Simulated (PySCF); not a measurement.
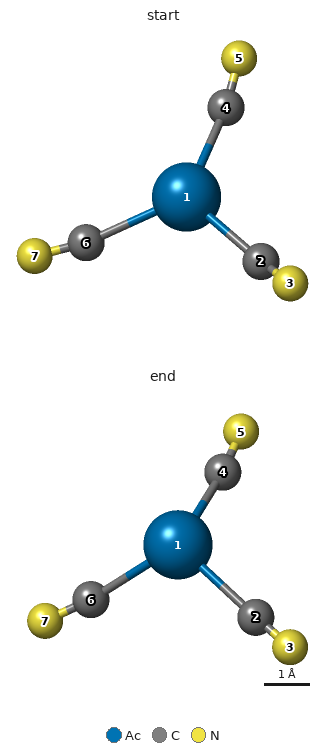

The structure of AcC3N3 before (top) and after (bottom) a relaxation, at one scale.

The picture is a ball-and-stick view, seen at a tilt.

The start is a saddle point found before, displaced along its imaginary mode.

Level of theory: RKS PBE, Ac Stuttgart RSC 1997 with ECP60, C def2-SVP, N def2-SVP; non-relativistic Hamiltonian with scalar-relativistic core potentials; density fitting in PySCF 2.14.0. (symmetry kept (C3v))

Q: What changed between the two?

A: The largest move after the best rigid fit is that of Ac1, 0.57 Å. By element the largest moves are Ac 0.57 Å, N 0.31 Å, C 0.17 Å. Near-neighbour distances that change, for instance: Ac1–C2 2.574 → 2.537 Å, C2–N3 1.198 → 1.181 Å. Bond angles that change, for instance: C2–Ac1–C4 118.7° → 110.8°, Ac1–C4–N5 163.7° → 169.2°. Over 14 geometry steps the energy falls by 0.111 eV. The largest force component goes from 1.7 to 0.02 eV/Å. The forces were under the threshold at step 12 (counted from 0), but the run went on from there. The run took 2 min on 4 threads of Arm Neoverse V1, on a shared host, peak memory 1.8 GiB.
